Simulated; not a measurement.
Single-point calculation, with input and output: ZnGeSb$_{2}$ (part 1 of 2)

- system: ZnGeSb$_{2}$ (P3m1, 4 atoms in the cell)
- method: DFT, r2SCAN, plane waves, PAW, no spin polarisation

The structure was built on a prototype by a generator; it need not be a known phase. Some settings of this run were made unusual or wrong on purpose. The geometry comes from this level: r2SCAN. Figures and captions count atoms from 1; the log counts them from 0 in places.

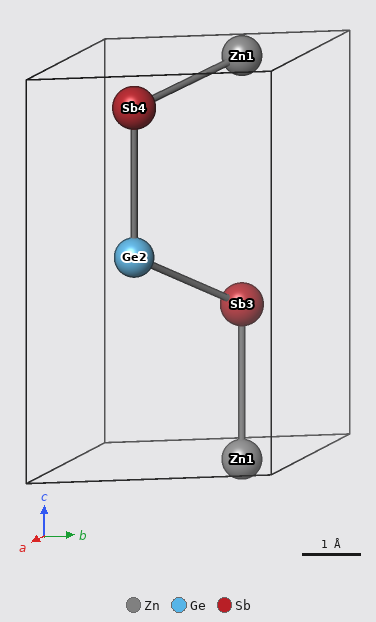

*The input geometry (ball-and-stick view of the cell of the calculation, seen slightly off an axis; atoms are numbered from 1 in the order of the input). An atom can appear more than once, as a periodic image.*

### Input
```yaml
crystal:
  lattice:
    - [4.3227381778, 0.0, 0.0]
    - [-2.1613690889, 3.7436010759, 0.0]
    - [0.0, 0.0, 7.088179074]
  atoms:
    - { symbol: Zn, position: [0.3333333333, 0.6666666667, -0.0214892628] }
    - { symbol: Ge, position: [0.6666666667, 0.3333333333, 0.5193244833] }
    - { symbol: Sb, position: [0.3333333333, 0.6666666667, 0.3622913154] }
    - { symbol: Sb, position: [0.6666666667, 0.3333333333, 0.8898734642] }
kpoints:
  mp_grid: { grid: [1, 1, 1] }
hamiltonian:
  xc: r2scan
scf:
  occupations: { method: fermi_dirac, width: 0.02 }
output:
  optics:
    e_range: [0, 30]
    de: 0.1
    sigma: 0.4
    scissors: 0
    scheme: fermi_dirac
    drude_damping: 0.1
    bands: { spectra_wanted_up_to: 30 }
  write_density: true
  write_potential: true
  elf: true
  volumetric_format: npy
```

Run on 4 threads of Arm Neoverse V2, 24 GiB of memory available, shared host.

Launch command:
```bash
dft run input.yaml --threads 4 --pin off --max-ram 3686MiB --backend cpu --events-out ev --progress --plain --runs-dir out
```

### What the program printed
```
Engine: dft, aarch64-unknown-linux-gnu
Pseudopotentials: kind: paw
Pseudopotential: Zn, paw, valence charge 12, recommended cutoff 500 eV (meta_gga), Zn.paw
Pseudopotential: Ge, paw, valence charge 14, recommended cutoff 500 eV (meta_gga), Ge.paw
Pseudopotential: Sb, paw, valence charge 15, recommended cutoff 500 eV (meta_gga), Sb.paw
Functional definition: r2SCAN
  parameter k0 = 0.174
  parameter k1 = 0.065
  parameter a1 = 4.9479
  exchange = r2scan_x(k0 = k0, k1 = k1, a1 = a1)
  correlation = r2scan_c
Crystal: 4 atoms, lattice volume = 114.705 Å³
Basis set: ecut = 500 eV, 2875 PW (Γ), exchange–correlation on 128×128×216 points (64 copies of the dense FFT grid, shifted against one another)
Bands: 34, of which v1, the nominal top of the filled ones, is band 28 counted from 1 (27 counted from 0)
Symmetry: 6 space group operations
Space group: P3m1 (ITA 156), of the structure as read, at distance tolerance 4.9e-5 Å
k-points: 1
Non-local potential: Zn, projectors of the file, l = 0: 2, l = 1: 2, l = 2: 3, l = 3: 1
Non-local potential: Ge, projectors of the file, l = 0: 2, l = 1: 2, l = 2: 3, l = 3: 1
Non-local potential: Sb, projectors of the file, l = 0: 2, l = 1: 2, l = 2: 2, l = 3: 2
PAW form: soft (Blöchl's): semilocal exchange-correlation on the pseudo side does not see the compensation charge
PAW frozen core: Zn, regenerated for the run's functional (the file was generated under x = pbe(κ = 0.804, μ = 0.2195149727645171), c = pbe(β = 0.06672455060314922))
PAW frozen core: Ge, regenerated for the run's functional (the file was generated under x = pbe(κ = 0.804, μ = 0.2195149727645171), c = pbe(β = 0.06672455060314922))
PAW frozen core: Sb, regenerated for the run's functional (the file was generated under x = pbe(κ = 0.804, μ = 0.2195149727645171), c = pbe(β = 0.06672455060314922))
PAW one-centre angular grid: Zn, 590 points (default); XC on 261 of its mesh's 2673 points in the sphere
PAW one-centre angular grid: Ge, 590 points (default); XC on 160 Gauss nodes
PAW one-centre angular grid: Sb, 590 points (default); XC on 160 Gauss nodes
Initial density: superposition of atomic densities (neutral atoms: chi_scale 0, normalization atom), corrected by the library's trained network
Initial wavefunctions: pseudopotential atomic-orbital guess
Functional: x = r2scan, c = r2scan; τ floored in thin density (d = 2e-4 eV/Å³)
SCF iter   1: F=—  HF=-20610.598296 eV  |F-HF|=—  |Δ(HF+E_count)|=         —  Δρ=3.91e-2  dr2=9.33e0  dr2_τ=3.87e-2  ethr=1.77e-3  ⟨swp⟩=9.0  Hψ=167  notcnv=0
preconditioner: auto → LDOS  [metal: Δε(μ)=0.000 eV  Ē_g=8.138 eV  σ=0.020 eV  W_gap=0.00  n_scr=22 (ndim 8)  ℏωp=17.7 eV  f_vac=0.077  D(μ)=50.00/eV (n_scr^D=1352)  β→1.0]
SCF iter   2: F=—  HF=-20609.955992 eV  |F-HF|=—  |Δ(HF+E_count)|=   6.42e-1  Δρ=4.47e-2  dr2=4.74e0  dr2_τ=1.37e-2  ethr=1.77e-3  ⟨swp⟩=3.0  Hψ=74  notcnv=0  defer=1
SCF iter   3: F=—  HF=-20609.978590 eV  |F-HF|=—  |Δ(HF+E_count)|=   2.26e-2  Δρ=2.51e-2  dr2=4.40e0  dr2_τ=5.27e-3  ethr=1.77e-3  ⟨swp⟩=2.0  Hψ=56  notcnv=0  defer=1
SCF iter   4: F=—  HF=-20609.884675 eV  |F-HF|=—  |Δ(HF+E_count)|=   9.39e-2  Δρ=2.96e-2  dr2=3.52e0  dr2_τ=2.54e-3  ethr=1.77e-3  ⟨swp⟩=2.0  Hψ=58  notcnv=0  defer=1
SCF iter   5: F=—  HF=-20609.772744 eV  |F-HF|=—  |Δ(HF+E_count)|=   1.12e-1  Δρ=2.40e-2  dr2=1.93e0  dr2_τ=2.71e-3  ethr=1.77e-3  ⟨swp⟩=2.0  Hψ=37  notcnv=0  defer=1
SCF iter   6: F=—  HF=-20609.694853 eV  |F-HF|=—  |Δ(HF+E_count)|=   7.79e-2  Δρ=2.25e-2  dr2=1.34e0  dr2_τ=4.72e-3  ethr=1.77e-3  ⟨swp⟩=2.0  Hψ=46  notcnv=0  defer=1
SCF iter   7: F=—  HF=-20609.664853 eV  |F-HF|=—  |Δ(HF+E_count)|=   3.00e-2  Δρ=2.04e-2  dr2=1.02e0  dr2_τ=2.53e-3  ethr=1.77e-3  ⟨swp⟩=2.0  Hψ=34  notcnv=0  defer=1
SCF iter   8: F=—  HF=-20609.684171 eV  |F-HF|=—  |Δ(HF+E_count)|=   1.93e-2  Δρ=2.96e-2  dr2=1.82e0  dr2_τ=8.75e-3  ethr=1.77e-3  ⟨swp⟩=2.0  Hψ=37  notcnv=0  defer=1
SCF iter   9: F=—  HF=-20609.616840 eV  |F-HF|=—  |Δ(HF+E_count)|=   6.73e-2  Δρ=1.44e-2  dr2=4.74e-1  dr2_τ=1.04e-3  ethr=1.77e-3  ⟨swp⟩=2.0  Hψ=46  notcnv=0  defer=1
SCF iter  10: F=—  HF=-20609.615816 eV  |F-HF|=—  |Δ(HF+E_count)|=   1.02e-3  Δρ=1.12e-2  dr2=1.75e-1  dr2_τ=1.13e-3  ethr=8.46e-4  ⟨swp⟩=2.0  Hψ=37  notcnv=0  defer=1
SCF iter  11: F=—  HF=-20609.614575 eV  |F-HF|=—  |Δ(HF+E_count)|=   1.24e-3  Δρ=9.16e-3  dr2=1.36e-1  dr2_τ=5.40e-4  ethr=3.12e-4  ⟨swp⟩=2.0  Hψ=37  notcnv=0  defer=1
SCF iter  12: F=—  HF=-20609.601606 eV  |F-HF|=—  |Δ(HF+E_count)|=   1.30e-2  Δρ=6.04e-3  dr2=6.87e-2  dr2_τ=2.62e-4  ethr=2.44e-4  ⟨swp⟩=2.0  Hψ=49  notcnv=0  defer=1
SCF iter  13: F=—  HF=-20609.598730 eV  |F-HF|=—  |Δ(HF+E_count)|=   2.88e-3  Δρ=3.22e-3  dr2=2.55e-2  dr2_τ=9.69e-5  ethr=1.23e-4  ⟨swp⟩=2.0  Hψ=37  notcnv=0  defer=1
SCF iter  14: F=—  HF=-20609.598714 eV  |F-HF|=—  |Δ(HF+E_count)|=   1.61e-5  Δρ=3.44e-3  dr2=3.23e-2  dr2_τ=8.29e-5  ethr=4.56e-5  ⟨swp⟩=2.0  Hψ=37  notcnv=0  defer=1
SCF iter  15: F=—  HF=-20609.597823 eV  |F-HF|=—  |Δ(HF+E_count)|=   8.90e-4  Δρ=2.30e-3  dr2=1.66e-2  dr2_τ=3.65e-5  ethr=4.56e-5  ⟨swp⟩=1.0  Hψ=33  notcnv=0  defer=1
SCF iter  16: F=—  HF=-20609.597050 eV  |F-HF|=—  |Δ(HF+E_count)|=   7.73e-4  Δρ=1.89e-3  dr2=9.36e-3  dr2_τ=2.69e-5  ethr=2.97e-5  ⟨swp⟩=2.0  Hψ=37  notcnv=0  defer=1
SCF iter  17: F=—  HF=-20609.596511 eV  |F-HF|=—  |Δ(HF+E_count)|=   5.39e-4  Δρ=1.49e-3  dr2=5.25e-3  dr2_τ=2.06e-5  ethr=1.67e-5  ⟨swp⟩=2.0  Hψ=35  notcnv=0  defer=1
SCF iter  18: F=—  HF=-20609.596436 eV  |F-HF|=—  |Δ(HF+E_count)|=   7.47e-5  Δρ=1.01e-3  dr2=2.16e-3  dr2_τ=1.00e-5  ethr=9.38e-6  ⟨swp⟩=2.0  Hψ=43  notcnv=0  defer=1
SCF iter  19: F=—  HF=-20609.596269 eV  |F-HF|=—  |Δ(HF+E_count)|=   1.67e-4  Δρ=6.03e-4  dr2=7.28e-4  dr2_τ=4.25e-6  ethr=3.86e-6  ⟨swp⟩=2.0  Hψ=43  notcnv=0  defer=1
SCF iter  20: F=—  HF=-20609.596249 eV  |F-HF|=—  |Δ(HF+E_count)|=   2.04e-5  Δρ=2.86e-4  dr2=1.59e-4  dr2_τ=4.81e-7  ethr=1.30e-6  ⟨swp⟩=2.0  Hψ=35  notcnv=0  defer=1
SCF iter  21: F=—  HF=-20609.596260 eV  |F-HF|=—  |Δ(HF+E_count)|=   1.18e-5  Δρ=1.43e-4  dr2=5.48e-5  dr2_τ=4.09e-7  ethr=2.83e-7  ⟨swp⟩=2.0  Hψ=41  notcnv=0  defer=1
SCF iter  22: F=—  HF=-20609.596264 eV  |F-HF|=—  |Δ(HF+E_count)|=   4.12e-6  Δρ=8.81e-5  dr2=2.24e-5  dr2_τ=4.07e-8  ethr=9.79e-8  ⟨swp⟩=1.0  Hψ=33  notcnv=0  defer=1
SCF iter  23: F=—  HF=-20609.596220 eV  |F-HF|=—  |Δ(HF+E_count)|=   4.43e-5  Δρ=2.15e-5  dr2=2.07e-6  dr2_τ=6.30e-9  ethr=4.01e-8  ⟨swp⟩=1.0  Hψ=33  notcnv=0  defer=1
SCF iter  24: F=—  HF=-20609.596246 eV  |F-HF|=—  |Δ(HF+E_count)|=   2.61e-5  Δρ=1.15e-5  dr2=3.60e-7  dr2_τ=1.09e-9  ethr=3.70e-9  ⟨swp⟩=2.0  Hψ=36  notcnv=0  defer=1
SCF iter  25: F=—  HF=-20609.596246 eV  |F-HF|=—  |Δ(HF+E_count)|=   1.44e-9  Δρ=8.76e-6  dr2=1.55e-7  dr2_τ=5.92e-10  ethr=6.42e-10  ⟨swp⟩=1.0  Hψ=33  notcnv=0  defer=1
SCF iter  26: F=—  HF=-20609.596246 eV  |F-HF|=—  |Δ(HF+E_count)|=   4.55e-9  Δρ=7.75e-6  dr2=1.09e-7  dr2_τ=4.51e-10  ethr=2.78e-10  ⟨swp⟩=1.0  Hψ=33  notcnv=0  defer=1
SCF iter  27: F=—  HF=-20609.596246 eV  |F-HF|=—  |Δ(HF+E_count)|=   1.74e-9  Δρ=4.93e-6  dr2=4.78e-8  dr2_τ=2.21e-10  ethr=1.95e-10  ⟨swp⟩=1.0  Hψ=33  notcnv=0  defer=1
SCF iter  28: F=—  HF=-20609.596246 eV  |F-HF|=—  |Δ(HF+E_count)|=   1.63e-9  Δρ=3.63e-6  dr2=2.10e-8  dr2_τ=1.16e-10  ethr=8.53e-11  ⟨swp⟩=1.0  Hψ=33  notcnv=0  defer=1
SCF iter  29: F=—  HF=-20609.596246 eV  |F-HF|=—  |Δ(HF+E_count)|=  1.42e-10  Δρ=2.43e-6  dr2=1.31e-8  dr2_τ=7.57e-11  ethr=3.74e-11  ⟨swp⟩=2.0  Hψ=45  notcnv=0  defer=1
SCF iter  30: F=—  HF=-20609.596246 eV  |F-HF|=—  |Δ(HF+E_count)|=  2.91e-10  Δρ=1.69e-6  dr2=4.76e-9  dr2_τ=3.29e-11  ethr=2.35e-11  ⟨swp⟩=1.0  Hψ=33  notcnv=0  defer=1
SCF iter  31: F=—  HF=-20609.596246 eV  |F-HF|=—  |Δ(HF+E_count)|=  1.09e-10  Δρ=9.41e-7  dr2=1.79e-9  dr2_τ=7.15e-12  ethr=8.51e-12  ⟨swp⟩=1.0  Hψ=33  notcnv=0  defer=1
SCF iter  32: F=—  HF=-20609.596246 eV  |F-HF|=—  |Δ(HF+E_count)|=  1.82e-11  Δρ=3.42e-7  dr2=3.59e-10  dr2_τ=1.85e-12  ethr=3.20e-12  ⟨swp⟩=2.0  Hψ=52  notcnv=0  defer=1
SCF iter  33: F=—  HF=-20609.596246 eV  |F-HF|=—  |Δ(HF+E_count)|=  1.46e-11  Δρ=2.71e-7  dr2=1.38e-10  dr2_τ=6.86e-13  ethr=1.00e-12  ⟨swp⟩=1.0  Hψ=33  notcnv=0  defer=1
SCF iter  34: F=—  HF=-20609.596246 eV  |F-HF|=—  |Δ(HF+E_count)|=  7.28e-12  Δρ=1.80e-7  dr2=8.70e-11  dr2_τ=4.72e-13  ethr=1.00e-12  ⟨swp⟩=1.0  Hψ=33  notcnv=0  defer=1
SCF iter  35: F=-20609.596246 eV  HF=-20609.596246 eV  |F-HF|=1.09e-11  |Δ(HF+E_count)|=  3.64e-12  Δρ=5.31e-8  dr2=6.91e-12  dr2_τ=4.60e-14  ethr=1.00e-12  ⟨swp⟩=8.0  Hψ=122  notcnv=0
SCF 1 converged in 35 iterations: F = -20609.596246 eV  dr2 = 6.91e-12
  greatest PAW one-centre occupation: 0.998 electrons in one spin orbital (limit 2), on the Ge atom at site 1 (counted from 0), in its partial waves of l = 2
```

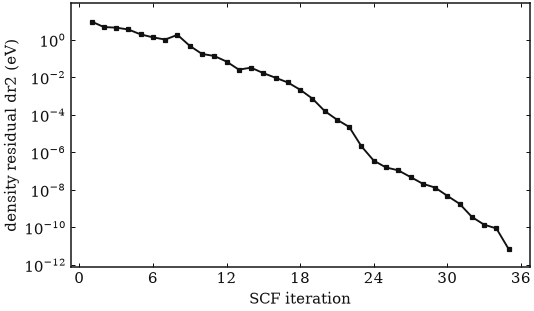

*Convergence of the self-consistent field: density residual dr2 against the SCF iteration.*

The residual falls almost steadily, with no more than small rises.

```
NSCF: frozen V_eff on 1 k-points
Optics k sum: 0 of 1 k-points
Optics k sum: 1 of 1 k-points
Optics k sum: 0 of 1 k-points
Optics k sum: 1 of 1 k-points
Optics k sum: 0 of 1 k-points
Optics k sum: 1 of 1 k-points
Optics k sum: 0 of 1 k-points
Optics k sum: 1 of 1 k-points
NSCF: frozen V_eff on 1 k-points
Optics k sum: 0 of 1 k-points
Optics k sum: 1 of 1 k-points
Optics k sum: 0 of 1 k-points
Optics k sum: 1 of 1 k-points
Optics k sum: 0 of 1 k-points
Optics k sum: 1 of 1 k-points
Optics k sum: 0 of 1 k-points
Optics k sum: 1 of 1 k-points
NSCF: frozen V_eff on 1 k-points
Optics k sum: 0 of 1 k-points
Optics k sum: 1 of 1 k-points
Optics k sum: 0 of 1 k-points
Optics k sum: 1 of 1 k-points
Optics k sum: 0 of 1 k-points
Optics k sum: 1 of 1 k-points
Optics k sum: 0 of 1 k-points
Optics k sum: 1 of 1 k-points
```

The run behind this (4 atoms in its input) took 50 s on 4 threads of Arm Neoverse V2. The machine was shared, and the program was a development build.
